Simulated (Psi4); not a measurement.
# A ladder of methods for GeCNF3 (SMILES N#[C][Ge]([F])([F])[F])

The species is GeCNF3 (6 atoms), meant as a singlet with charge 0. SMILES: `N#[C][Ge]([F])([F])[F]`. Geometry: optimised at PBE0/def2-TZVP.

Each level gives the dipole moment (D). The values are calculated.

```tsv
level	kind	program	value (D)	CPU time
PBE-D4/def2-TZVPP (density fitting)	GGA	Psi4	0.86	71 s
r2SCAN-D4/def2-TZVPP (density fitting)	meta-GGA	Psi4	0.84	3.8 min
B3LYP-D4/def2-TZVPP (density fitting)	global hybrid	Psi4	0.81	50 s
PBE0-D4/def2-TZVPP (density fitting)	global hybrid	Psi4	0.80	45 s
wB97M-V/def2-TZVPP (density fitting)	range-separated hybrid	Psi4	0.84	2.2 min
```

All-electron rows without a relativistic Hamiltonian named are non-relativistic. The values span 0.80 to 0.86 D. Magnitudes only. Times are those of the runs behind each value, whatever else they computed, on shared processors: orders of magnitude only.

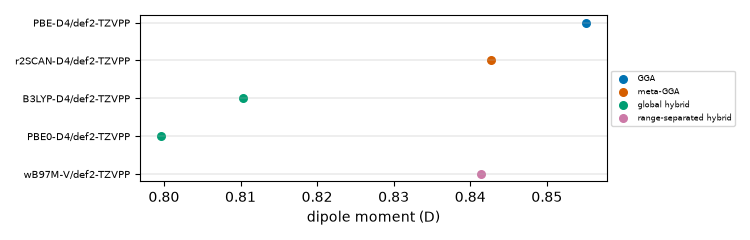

The values of the table, level by level.

Hardware for the timed runs behind this: 2 threads of AMD EPYC 7R43 (Zen 3). The hosts were shared with other jobs.
